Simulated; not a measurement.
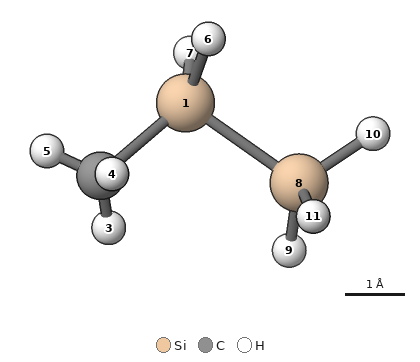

Fig. 1: The structure as given in the input (ball-and-stick view, seen at a tilt; atoms are numbered from 1 in the order of the input). Bond lengths as drawn: C–H 1.04 to 1.09 Å, C–Si 2.04 Å, H–Si 1.45 to 1.54 Å and Si–Si 2.38 Å.

**Run report: CH8Si2, molecular dynamics (part 1 of 2)**

- system: CH8Si2
- method: RKS PBE/6-31G

It belongs to a series of runs on one base structure; here: dynamics from the last frame of an earlier run. Figures and captions count atoms from 1; the log counts them from 0 in places.

The input
```yaml
crystal:
  periodic: [false, false, false]
  atoms:
    - { symbol: Si, position_ang: [-0.181791, 0.194404, -0.002679] }
    - { symbol: C, position_ang: [0.180092, -0.165193, 1.97685] }
    - { symbol: H, position_ang: [-0.778279, -0.567041, 2.314967] }
    - { symbol: H, position_ang: [1.077436, -0.740575, 1.920868] }
    - { symbol: H, position_ang: [0.316608, 0.760852, 2.435516] }
    - { symbol: H, position_ang: [1.083199, 0.268214, -0.848663] }
    - { symbol: H, position_ang: [-0.849896, 1.270796, -0.704169] }
    - { symbol: Si, position_ang: [-1.080293, -1.879427, -0.752631] }
    - { symbol: H, position_ang: [-2.387479, -2.134075, -0.047515] }
    - { symbol: H, position_ang: [-1.191458, -1.894537, -2.293346] }
    - { symbol: H, position_ang: [-0.164705, -3.04597, -0.455553] }
basis:
  gaussian: { orbitals: "6-31G" }
hamiltonian:
  xc: pbe
md:
  timestep: 0.25
  n_steps: 166
  ensemble: nvt_langevin
  temperature: 2000.0
  initial_velocities: maxwell_boltzmann
  seed: 903163
  friction: 0.05
```

Machine: 1 thread of Arm Neoverse V1, 24 GiB of memory available, shared host.

Command:
```bash
dft run input.yaml --threads 1 --pin off --max-ram 2048MiB --backend cpu --events-out ev --progress --plain --runs-dir out
```

Log
```
Engine: dft, aarch64-unknown-linux-gnu
Functional definition: PBE
  parameter kappa = 0.804
  parameter beta = 0.06672455060314922
  exchange = pbe_x(kappa = kappa, mu = beta*pi^2/3)
  correlation = pbe_c(beta = beta)
703 factors; integrals over basis functions are off by at most 1.8e-4 eV
mean field evaluation 1: about -16903.8428 eV, gradient 4.6e1 eV
mean field evaluation 2: about -16895.9139 eV, gradient 6.4e1 eV
mean field evaluation 4: about -16909.2391 eV, gradient 1.6e0 eV
mean field evaluation 8: about -16909.2457 eV, gradient 4.1e-2 eV
mean field -16909.24569263 eV, -621.4033177059 hartree, gradient 4.7e-5 eV, S^2 0.000000; 0 other end points of the search recorded, 0 dependent functions left out
the calculation of the forces begins
reference -16909.24572897 eV, -621.4033190412 hartree; 21, 21 occupied and 30, 30 virtual orbitals, 703 factors
md step     0: t =     0.00 fs  T =  1818.2 K  F+E_penalty+E_count = -16909.24569263 eV  E_kin = 2.585200 eV  (23 SCF iters)
these checks for a lower state are left out or cut short: starts, cluster_reference, orbital_swaps, neighbouring_geometries, increment
703 factors; integrals over basis functions are off by at most 1.8e-4 eV
mean field evaluation 16: about -16909.2204 eV, gradient 6.3e-1 eV
mean field -16909.21503873 eV, -621.4021911957 hartree, gradient 6.1e-5 eV, S^2 0.000000; 0 other end points of the search recorded, 0 dependent functions left out
the calculation of the forces begins
reference -16909.21507506 eV, -621.4021925307 hartree; 21, 21 occupied and 30, 30 virtual orbitals, 703 factors
md step     1: t =     0.25 fs  T =  1798.5 K  F+E_penalty+E_count = -16909.21503873 eV  E_kin = 2.557187 eV  (23 SCF iters)
[... from here on the SCF iterations and repeated set-up lines of each step are left out, up to the last step ...]
md step     2: t =     0.50 fs  T =  1990.8 K  F+E_penalty+E_count = -16909.18176509 eV  E_kin = 2.830621 eV  (23 SCF iters)
md step     3: t =     0.75 fs  T =  2041.3 K  F+E_penalty+E_count = -16909.14407520 eV  E_kin = 2.902484 eV  (23 SCF iters)
md step     4: t =     1.00 fs  T =  1979.4 K  F+E_penalty+E_count = -16909.10388166 eV  E_kin = 2.814482 eV  (23 SCF iters)
md step     5: t =     1.25 fs  T =  1876.2 K  F+E_penalty+E_count = -16909.06677020 eV  E_kin = 2.667671 eV  (23 SCF iters)
md step     6: t =     1.50 fs  T =  1843.5 K  F+E_penalty+E_count = -16909.02822506 eV  E_kin = 2.621205 eV  (23 SCF iters)
md step     7: t =     1.75 fs  T =  1936.2 K  F+E_penalty+E_count = -16908.99132053 eV  E_kin = 2.753029 eV  (23 SCF iters)
md step     8: t =     2.00 fs  T =  1826.3 K  F+E_penalty+E_count = -16908.95427606 eV  E_kin = 2.596710 eV  (23 SCF iters)
md step     9: t =     2.25 fs  T =  1811.3 K  F+E_penalty+E_count = -16908.90694994 eV  E_kin = 2.575483 eV  (23 SCF iters)
md step    10: t =     2.50 fs  T =  1745.0 K  F+E_penalty+E_count = -16908.85379895 eV  E_kin = 2.481156 eV  (23 SCF iters)
md step    11: t =     2.75 fs  T =  1688.4 K  F+E_penalty+E_count = -16908.79404544 eV  E_kin = 2.400706 eV  (22 SCF iters)
md step    12: t =     3.00 fs  T =  1709.0 K  F+E_penalty+E_count = -16908.72327373 eV  E_kin = 2.429959 eV  (22 SCF iters)
md step    13: t =     3.25 fs  T =  1643.6 K  F+E_penalty+E_count = -16908.64862937 eV  E_kin = 2.336978 eV  (22 SCF iters)
md step    14: t =     3.50 fs  T =  1613.6 K  F+E_penalty+E_count = -16908.57284528 eV  E_kin = 2.294357 eV  (22 SCF iters)
md step    15: t =     3.75 fs  T =  1585.6 K  F+E_penalty+E_count = -16908.49645517 eV  E_kin = 2.254477 eV  (22 SCF iters)
md step    16: t =     4.00 fs  T =  1435.8 K  F+E_penalty+E_count = -16908.42772648 eV  E_kin = 2.041532 eV  (22 SCF iters)
md step    17: t =     4.25 fs  T =  1444.1 K  F+E_penalty+E_count = -16908.37714331 eV  E_kin = 2.053298 eV  (22 SCF iters)
md step    18: t =     4.50 fs  T =  1549.3 K  F+E_penalty+E_count = -16908.34140556 eV  E_kin = 2.202841 eV  (22 SCF iters)
md step    19: t =     4.75 fs  T =  1591.9 K  F+E_penalty+E_count = -16908.31562353 eV  E_kin = 2.263416 eV  (22 SCF iters)
md step    20: t =     5.00 fs  T =  1543.6 K  F+E_penalty+E_count = -16908.30340558 eV  E_kin = 2.194733 eV  (23 SCF iters)
md step    21: t =     5.25 fs  T =  1625.4 K  F+E_penalty+E_count = -16908.29325328 eV  E_kin = 2.311022 eV  (22 SCF iters)
md step    22: t =     5.50 fs  T =  1767.9 K  F+E_penalty+E_count = -16908.28572999 eV  E_kin = 2.513758 eV  (22 SCF iters)
md step    23: t =     5.75 fs  T =  1599.2 K  F+E_penalty+E_count = -16908.28287476 eV  E_kin = 2.273872 eV  (22 SCF iters)
md step    24: t =     6.00 fs  T =  1618.4 K  F+E_penalty+E_count = -16908.28110454 eV  E_kin = 2.301129 eV  (22 SCF iters)
md step    25: t =     6.25 fs  T =  1618.9 K  F+E_penalty+E_count = -16908.28093613 eV  E_kin = 2.301805 eV  (22 SCF iters)
md step    26: t =     6.50 fs  T =  1622.1 K  F+E_penalty+E_count = -16908.27830163 eV  E_kin = 2.306443 eV  (22 SCF iters)
md step    27: t =     6.75 fs  T =  1475.2 K  F+E_penalty+E_count = -16908.26840607 eV  E_kin = 2.097464 eV  (22 SCF iters)
md step    28: t =     7.00 fs  T =  1601.3 K  F+E_penalty+E_count = -16908.24890595 eV  E_kin = 2.276852 eV  (22 SCF iters)
md step    29: t =     7.25 fs  T =  1563.4 K  F+E_penalty+E_count = -16908.22179014 eV  E_kin = 2.222928 eV  (22 SCF iters)
md step    30: t =     7.50 fs  T =  1508.6 K  F+E_penalty+E_count = -16908.19465342 eV  E_kin = 2.145041 eV  (22 SCF iters)
md step    31: t =     7.75 fs  T =  1455.2 K  F+E_penalty+E_count = -16908.16782497 eV  E_kin = 2.069104 eV  (22 SCF iters)
md step    32: t =     8.00 fs  T =  1364.6 K  F+E_penalty+E_count = -16908.14091208 eV  E_kin = 1.940281 eV  (22 SCF iters)
md step    33: t =     8.25 fs  T =  1255.4 K  F+E_penalty+E_count = -16908.11124599 eV  E_kin = 1.785022 eV  (22 SCF iters)
md step    34: t =     8.50 fs  T =  1213.5 K  F+E_penalty+E_count = -16908.07756479 eV  E_kin = 1.725478 eV  (22 SCF iters)
md step    35: t =     8.75 fs  T =  1062.8 K  F+E_penalty+E_count = -16908.04005325 eV  E_kin = 1.511121 eV  (22 SCF iters)
md step    36: t =     9.00 fs  T =  1062.7 K  F+E_penalty+E_count = -16907.99921904 eV  E_kin = 1.511054 eV  (22 SCF iters)
md step    37: t =     9.25 fs  T =  1016.5 K  F+E_penalty+E_count = -16907.96080949 eV  E_kin = 1.445331 eV  (23 SCF iters)
md step    38: t =     9.50 fs  T =  1087.7 K  F+E_penalty+E_count = -16907.92926555 eV  E_kin = 1.546566 eV  (22 SCF iters)
md step    39: t =     9.75 fs  T =  1191.3 K  F+E_penalty+E_count = -16907.90221760 eV  E_kin = 1.693847 eV  (22 SCF iters)
md step    40: t =    10.00 fs  T =  1304.6 K  F+E_penalty+E_count = -16907.88046287 eV  E_kin = 1.854933 eV  (22 SCF iters)
md step    41: t =    10.25 fs  T =  1288.2 K  F+E_penalty+E_count = -16907.87102881 eV  E_kin = 1.831614 eV  (23 SCF iters)
md step    42: t =    10.50 fs  T =  1205.2 K  F+E_penalty+E_count = -16907.86691862 eV  E_kin = 1.713637 eV  (22 SCF iters)
md step    43: t =    10.75 fs  T =  1270.0 K  F+E_penalty+E_count = -16907.86611421 eV  E_kin = 1.805752 eV  (22 SCF iters)
md step    44: t =    11.00 fs  T =  1222.9 K  F+E_penalty+E_count = -16907.86994067 eV  E_kin = 1.738854 eV  (22 SCF iters)
md step    45: t =    11.25 fs  T =  1153.0 K  F+E_penalty+E_count = -16907.87464649 eV  E_kin = 1.639462 eV  (22 SCF iters)
md step    46: t =    11.50 fs  T =   983.5 K  F+E_penalty+E_count = -16907.88268948 eV  E_kin = 1.398366 eV  (22 SCF iters)
md step    47: t =    11.75 fs  T =   993.7 K  F+E_penalty+E_count = -16907.89735072 eV  E_kin = 1.412847 eV  (22 SCF iters)
md step    48: t =    12.00 fs  T =  1043.1 K  F+E_penalty+E_count = -16907.91773803 eV  E_kin = 1.483192 eV  (22 SCF iters)
md step    49: t =    12.25 fs  T =  1048.9 K  F+E_penalty+E_count = -16907.94444019 eV  E_kin = 1.491336 eV  (22 SCF iters)
md step    50: t =    12.50 fs  T =  1025.7 K  F+E_penalty+E_count = -16907.97915790 eV  E_kin = 1.458402 eV  (22 SCF iters)
md step    51: t =    12.75 fs  T =   973.7 K  F+E_penalty+E_count = -16908.01406446 eV  E_kin = 1.384422 eV  (22 SCF iters)
md step    52: t =    13.00 fs  T =   999.4 K  F+E_penalty+E_count = -16908.04396922 eV  E_kin = 1.421008 eV  (22 SCF iters)
md step    53: t =    13.25 fs  T =  1040.1 K  F+E_penalty+E_count = -16908.07571144 eV  E_kin = 1.478936 eV  (22 SCF iters)
md step    54: t =    13.50 fs  T =  1212.9 K  F+E_penalty+E_count = -16908.11826176 eV  E_kin = 1.724551 eV  (22 SCF iters)
md step    55: t =    13.75 fs  T =  1187.4 K  F+E_penalty+E_count = -16908.16909338 eV  E_kin = 1.688292 eV  (22 SCF iters)
md step    56: t =    14.00 fs  T =  1107.2 K  F+E_penalty+E_count = -16908.21897841 eV  E_kin = 1.574228 eV  (22 SCF iters)
md step    57: t =    14.25 fs  T =  1017.0 K  F+E_penalty+E_count = -16908.26787359 eV  E_kin = 1.446084 eV  (22 SCF iters)
md step    58: t =    14.50 fs  T =   968.4 K  F+E_penalty+E_count = -16908.31724144 eV  E_kin = 1.376862 eV  (22 SCF iters)
md step    59: t =    14.75 fs  T =  1089.1 K  F+E_penalty+E_count = -16908.36621571 eV  E_kin = 1.548525 eV  (22 SCF iters)
md step    60: t =    15.00 fs  T =  1095.7 K  F+E_penalty+E_count = -16908.41928430 eV  E_kin = 1.557913 eV  (22 SCF iters)
md step    61: t =    15.25 fs  T =  1065.5 K  F+E_penalty+E_count = -16908.47679261 eV  E_kin = 1.514927 eV  (22 SCF iters)
md step    62: t =    15.50 fs  T =  1144.6 K  F+E_penalty+E_count = -16908.53720028 eV  E_kin = 1.627415 eV  (23 SCF iters)
md step    63: t =    15.75 fs  T =  1333.1 K  F+E_penalty+E_count = -16908.59584953 eV  E_kin = 1.895495 eV  (22 SCF iters)
md step    64: t =    16.00 fs  T =  1432.3 K  F+E_penalty+E_count = -16908.64375669 eV  E_kin = 2.036472 eV  (22 SCF iters)
md step    65: t =    16.25 fs  T =  1385.9 K  F+E_penalty+E_count = -16908.68049848 eV  E_kin = 1.970590 eV  (22 SCF iters)
md step    66: t =    16.50 fs  T =  1459.9 K  F+E_penalty+E_count = -16908.70573345 eV  E_kin = 2.075744 eV  (22 SCF iters)
md step    67: t =    16.75 fs  T =  1438.3 K  F+E_penalty+E_count = -16908.71333300 eV  E_kin = 2.045047 eV  (22 SCF iters)
md step    68: t =    17.00 fs  T =  1395.5 K  F+E_penalty+E_count = -16908.70486927 eV  E_kin = 1.984141 eV  (22 SCF iters)
md step    69: t =    17.25 fs  T =  1373.4 K  F+E_penalty+E_count = -16908.68595610 eV  E_kin = 1.952770 eV  (22 SCF iters)
md step    70: t =    17.50 fs  T =  1294.3 K  F+E_penalty+E_count = -16908.66660832 eV  E_kin = 1.840294 eV  (22 SCF iters)
md step    71: t =    17.75 fs  T =  1329.4 K  F+E_penalty+E_count = -16908.64869361 eV  E_kin = 1.890231 eV  (22 SCF iters)
md step    72: t =    18.00 fs  T =  1267.9 K  F+E_penalty+E_count = -16908.63323411 eV  E_kin = 1.802799 eV  (22 SCF iters)
md step    73: t =    18.25 fs  T =  1403.8 K  F+E_penalty+E_count = -16908.62772787 eV  E_kin = 1.996064 eV  (22 SCF iters)
md step    74: t =    18.50 fs  T =  1412.2 K  F+E_penalty+E_count = -16908.63030532 eV  E_kin = 2.007924 eV  (22 SCF iters)
md step    75: t =    18.75 fs  T =  1426.9 K  F+E_penalty+E_count = -16908.62863868 eV  E_kin = 2.028885 eV  (22 SCF iters)
md step    76: t =    19.00 fs  T =  1379.9 K  F+E_penalty+E_count = -16908.62288993 eV  E_kin = 1.962047 eV  (22 SCF iters)
md step    77: t =    19.25 fs  T =  1347.9 K  F+E_penalty+E_count = -16908.61793462 eV  E_kin = 1.916547 eV  (22 SCF iters)
md step    78: t =    19.50 fs  T =  1255.2 K  F+E_penalty+E_count = -16908.61933258 eV  E_kin = 1.784740 eV  (22 SCF iters)
md step    79: t =    19.75 fs  T =  1474.8 K  F+E_penalty+E_count = -16908.62596794 eV  E_kin = 2.096973 eV  (22 SCF iters)
md step    80: t =    20.00 fs  T =  1533.3 K  F+E_penalty+E_count = -16908.63237996 eV  E_kin = 2.180077 eV  (22 SCF iters)
md step    81: t =    20.25 fs  T =  1719.7 K  F+E_penalty+E_count = -16908.64315942 eV  E_kin = 2.445145 eV  (22 SCF iters)
md step    82: t =    20.50 fs  T =  1806.7 K  F+E_penalty+E_count = -16908.65755961 eV  E_kin = 2.568852 eV  (22 SCF iters)
md step    83: t =    20.75 fs  T =  1775.5 K  F+E_penalty+E_count = -16908.67346982 eV  E_kin = 2.524524 eV  (23 SCF iters)
md step    84: t =    21.00 fs  T =  1806.3 K  F+E_penalty+E_count = -16908.69400293 eV  E_kin = 2.568352 eV  (22 SCF iters)
md step    85: t =    21.25 fs  T =  1959.3 K  F+E_penalty+E_count = -16908.70867048 eV  E_kin = 2.785909 eV  (22 SCF iters)
md step    86: t =    21.50 fs  T =  1918.4 K  F+E_penalty+E_count = -16908.70908717 eV  E_kin = 2.727741 eV  (22 SCF iters)
md step    87: t =    21.75 fs  T =  2062.8 K  F+E_penalty+E_count = -16908.69961285 eV  E_kin = 2.933024 eV  (22 SCF iters)
md step    88: t =    22.00 fs  T =  1961.8 K  F+E_penalty+E_count = -16908.67885834 eV  E_kin = 2.789408 eV  (22 SCF iters)
md step    89: t =    22.25 fs  T =  1801.6 K  F+E_penalty+E_count = -16908.64500779 eV  E_kin = 2.561591 eV  (22 SCF iters)
md step    90: t =    22.50 fs  T =  1730.7 K  F+E_penalty+E_count = -16908.59646455 eV  E_kin = 2.460827 eV  (22 SCF iters)
md step    91: t =    22.75 fs  T =  1508.1 K  F+E_penalty+E_count = -16908.53393494 eV  E_kin = 2.144356 eV  (22 SCF iters)
md step    92: t =    23.00 fs  T =  1532.1 K  F+E_penalty+E_count = -16908.46944043 eV  E_kin = 2.178413 eV  (22 SCF iters)
md step    93: t =    23.25 fs  T =  1438.2 K  F+E_penalty+E_count = -16908.41296697 eV  E_kin = 2.044952 eV  (22 SCF iters)
md step    94: t =    23.50 fs  T =  1294.0 K  F+E_penalty+E_count = -16908.35547368 eV  E_kin = 1.839835 eV  (23 SCF iters)
md step    95: t =    23.75 fs  T =  1213.4 K  F+E_penalty+E_count = -16908.29168197 eV  E_kin = 1.725255 eV  (22 SCF iters)
md step    96: t =    24.00 fs  T =  1227.8 K  F+E_penalty+E_count = -16908.22316581 eV  E_kin = 1.745712 eV  (22 SCF iters)
md step    97: t =    24.25 fs  T =  1231.6 K  F+E_penalty+E_count = -16908.15013598 eV  E_kin = 1.751196 eV  (22 SCF iters)
md step    98: t =    24.50 fs  T =  1166.3 K  F+E_penalty+E_count = -16908.08536098 eV  E_kin = 1.658347 eV  (22 SCF iters)
md step    99: t =    24.75 fs  T =  1235.8 K  F+E_penalty+E_count = -16908.04007822 eV  E_kin = 1.757126 eV  (22 SCF iters)
md step   100: t =    25.00 fs  T =  1111.0 K  F+E_penalty+E_count = -16908.02075328 eV  E_kin = 1.579654 eV  (20 SCF iters)
md step   101: t =    25.25 fs  T =  1271.9 K  F+E_penalty+E_count = -16908.01311435 eV  E_kin = 1.808474 eV  (21 SCF iters)
md step   102: t =    25.50 fs  T =  1381.8 K  F+E_penalty+E_count = -16908.00976591 eV  E_kin = 1.964658 eV  (22 SCF iters)
md step   103: t =    25.75 fs  T =  1498.5 K  F+E_penalty+E_count = -16908.02743733 eV  E_kin = 2.130604 eV  (22 SCF iters)
md step   104: t =    26.00 fs  T =  1534.6 K  F+E_penalty+E_count = -16908.06798446 eV  E_kin = 2.181953 eV  (23 SCF iters)
md step   105: t =    26.25 fs  T =  1631.9 K  F+E_penalty+E_count = -16908.12382208 eV  E_kin = 2.320266 eV  (23 SCF iters)
md step   106: t =    26.50 fs  T =  1833.0 K  F+E_penalty+E_count = -16908.18206508 eV  E_kin = 2.606204 eV  (22 SCF iters)
md step   107: t =    26.75 fs  T =  1934.5 K  F+E_penalty+E_count = -16908.24287557 eV  E_kin = 2.750649 eV  (22 SCF iters)
md step   108: t =    27.00 fs  T =  1900.8 K  F+E_penalty+E_count = -16908.30777032 eV  E_kin = 2.702679 eV  (23 SCF iters)
md step   109: t =    27.25 fs  T =  1770.7 K  F+E_penalty+E_count = -16908.36778828 eV  E_kin = 2.517670 eV  (22 SCF iters)
md step   110: t =    27.50 fs  T =  1718.0 K  F+E_penalty+E_count = -16908.41889052 eV  E_kin = 2.442745 eV  (22 SCF iters)
md step   111: t =    27.75 fs  T =  1635.2 K  F+E_penalty+E_count = -16908.45852262 eV  E_kin = 2.324968 eV  (22 SCF iters)
md step   112: t =    28.00 fs  T =  1788.2 K  F+E_penalty+E_count = -16908.48299406 eV  E_kin = 2.542591 eV  (23 SCF iters)
md step   113: t =    28.25 fs  T =  1751.1 K  F+E_penalty+E_count = -16908.49421196 eV  E_kin = 2.489807 eV  (22 SCF iters)
md step   114: t =    28.50 fs  T =  1609.4 K  F+E_penalty+E_count = -16908.49246298 eV  E_kin = 2.288340 eV  (23 SCF iters)
md step   115: t =    28.75 fs  T =  1649.1 K  F+E_penalty+E_count = -16908.48316931 eV  E_kin = 2.344732 eV  (22 SCF iters)
md step   116: t =    29.00 fs  T =  1684.8 K  F+E_penalty+E_count = -16908.47175011 eV  E_kin = 2.395534 eV  (22 SCF iters)
md step   117: t =    29.25 fs  T =  1743.0 K  F+E_penalty+E_count = -16908.45914802 eV  E_kin = 2.478278 eV  (22 SCF iters)
md step   118: t =    29.50 fs  T =  1728.8 K  F+E_penalty+E_count = -16908.44126288 eV  E_kin = 2.458128 eV  (22 SCF iters)
md step   119: t =    29.75 fs  T =  1825.1 K  F+E_penalty+E_count = -16908.42239982 eV  E_kin = 2.595019 eV  (22 SCF iters)
md step   120: t =    30.00 fs  T =  1854.3 K  F+E_penalty+E_count = -16908.42076246 eV  E_kin = 2.636526 eV  (23 SCF iters)
md step   121: t =    30.25 fs  T =  1822.6 K  F+E_penalty+E_count = -16908.43762941 eV  E_kin = 2.591438 eV  (23 SCF iters)
md step   122: t =    30.50 fs  T =  1866.8 K  F+E_penalty+E_count = -16908.46581201 eV  E_kin = 2.654352 eV  (23 SCF iters)
md step   123: t =    30.75 fs  T =  2099.2 K  F+E_penalty+E_count = -16908.50130772 eV  E_kin = 2.984733 eV  (23 SCF iters)
md step   124: t =    31.00 fs  T =  2042.0 K  F+E_penalty+E_count = -16908.54055239 eV  E_kin = 2.903490 eV  (23 SCF iters)
md step   125: t =    31.25 fs  T =  2001.3 K  F+E_penalty+E_count = -16908.58385595 eV  E_kin = 2.845558 eV  (24 SCF iters)
md step   126: t =    31.50 fs  T =  2015.1 K  F+E_penalty+E_count = -16908.62795100 eV  E_kin = 2.865122 eV  (23 SCF iters)
md step   127: t =    31.75 fs  T =  1930.6 K  F+E_penalty+E_count = -16908.66606126 eV  E_kin = 2.744984 eV  (23 SCF iters)
md step   128: t =    32.00 fs  T =  1877.0 K  F+E_penalty+E_count = -16908.68639411 eV  E_kin = 2.668870 eV  (23 SCF iters)
md step   129: t =    32.25 fs  T =  2056.7 K  F+E_penalty+E_count = -16908.68019093 eV  E_kin = 2.924283 eV  (23 SCF iters)
md step   130: t =    32.50 fs  T =  2003.7 K  F+E_penalty+E_count = -16908.65122691 eV  E_kin = 2.848918 eV  (23 SCF iters)
md step   131: t =    32.75 fs  T =  2034.1 K  F+E_penalty+E_count = -16908.60596339 eV  E_kin = 2.892270 eV  (23 SCF iters)
```

Run time: the PBE/6-31G dynamics run behind this (11 atoms in its input) took 6.1 min on one thread of Arm Neoverse V1. The machine was shared with other jobs. The program was a development build.
